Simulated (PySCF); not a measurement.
## Electronic structure of C7H11F3O in real space

```yaml
atoms:
  - { symbol: F, position_ang: [2.2814, 2.3051, 0.7022] }
  - { symbol: C, position_ang: [2.3337, 1.2106, -0.1265] }
  - { symbol: C, position_ang: [1.2793, 0.2013, 0.2688] }
  - { symbol: C, position_ang: [1.3185, -1.0317, -0.6287] }
  - { symbol: O, position_ang: [0.3510, -1.9713, -0.2552] }
  - { symbol: C, position_ang: [-0.9573, -1.4787, -0.3596] }
  - { symbol: C, position_ang: [-1.1683, -0.2676, 0.5487] }
  - { symbol: C, position_ang: [-2.5710, 0.2817, 0.4390] }
  - { symbol: F, position_ang: [-3.4791, -0.6774, 0.7377] }
  - { symbol: F, position_ang: [-2.8260, 0.6970, -0.8274] }
  - { symbol: C, position_ang: [-0.1229, 0.8016, 0.2479] }
  - { symbol: H, position_ang: [3.3442, 0.7707, -0.0610] }
  - { symbol: H, position_ang: [2.1736, 1.5563, -1.1641] }
  - { symbol: H, position_ang: [1.5010, -0.1361, 1.2973] }
  - { symbol: H, position_ang: [1.1680, -0.7240, -1.6867] }
  - { symbol: H, position_ang: [2.2940, -1.5384, -0.5653] }
  - { symbol: H, position_ang: [-1.6340, -2.2970, -0.0788] }
  - { symbol: H, position_ang: [-1.1848, -1.1930, -1.4066] }
  - { symbol: H, position_ang: [-1.0478, -0.6048, 1.5931] }
  - { symbol: H, position_ang: [-2.7417, 1.1395, 1.1142] }
  - { symbol: H, position_ang: [-0.1857, 1.6353, 0.9648] }
  - { symbol: H, position_ang: [-0.3229, 1.2240, -0.7536] }
```

Geometry: PBE0-D3(BJ)/def2-SVP.

Computed with CAM-B3LYP/def2-SVPD, SCF density, gas phase in PySCF 2.14.0.

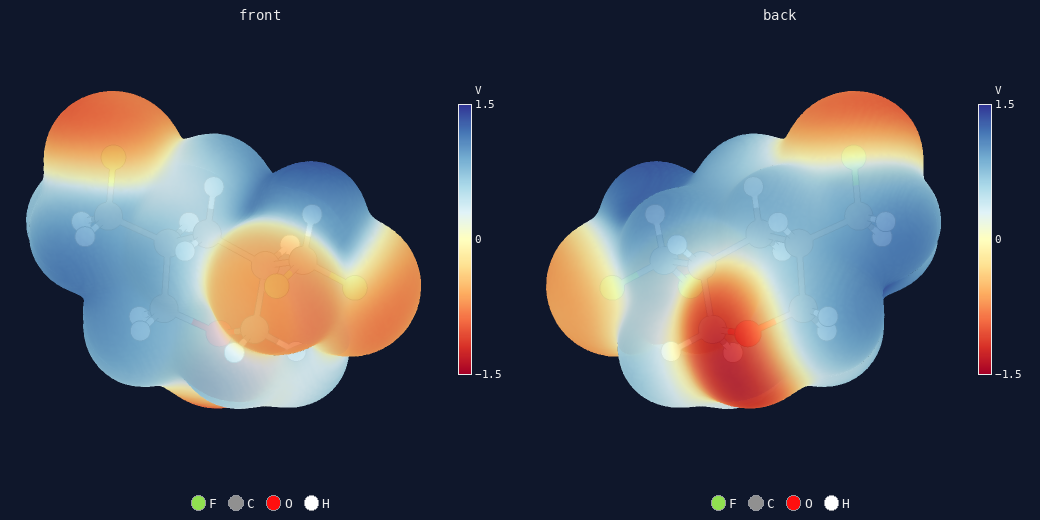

Figure 1. The molecular electrostatic potential painted on the density surface at 0.002 e/bohr³, seen from the front and from behind; the colour scale runs from red (negative) to blue (positive).

**Which sites attract a positive test charge, and which a negative one?**

A positive charge is drawn to the negative regions and a negative charge to the positive ones. The most negative region (about −1.3 V) lies over O5, the most positive (about +1.3 V) over C2, C4, C8 and H20. O5 is a likely acceptor of a hydrogen bond.

**How polar is the molecule by this calculation?**

Its dipole moment is 1.51 D.

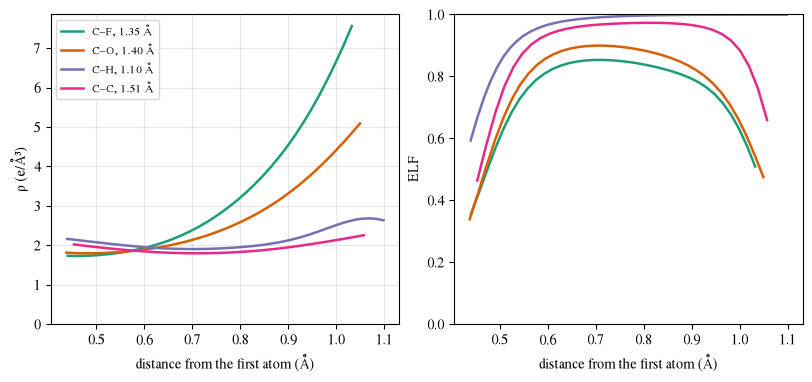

Figure 2. Total electron density and electron localisation function along straight lines between neighbouring atoms. The curves leave out the atomic cores.

**What can be read from the curves?**

C–F (1.35 Å): ρ at the midpoint is about 2.2 e/Å³, with its minimum of 1.7 e/Å³ about 0.5 Å from C; the ELF peaks at about 0.85 between the atoms (a polar covalent bond).
C–O (1.40 Å): ρ at the midpoint is about 2.1 e/Å³, with its minimum of 1.8 e/Å³ about 0.5 Å from C; the ELF peaks at about 0.90 between the atoms, as expected for a shared but strongly polarised pair.
C–H (1.10 Å): the density is about 2 e/Å³ at the midpoint; the ELF climbs to about 1 towards the hydrogen, as it does in any bond to H; an ordinary covalent bond to hydrogen.
C–C (1.51 Å): the density is about 1.8 e/Å³ at the midpoint; the ELF peaks at about 1 between the atoms; a shared electron pair.

Run time: the TDDFT CAM-B3LYP/def2-SVPD run behind this (22 atoms in its input) needed 1.9 min on 2 threads of Intel Xeon at 2.8 GHz, with a peak memory of 2 GiB. The host was shared with other jobs, which can slow a run.
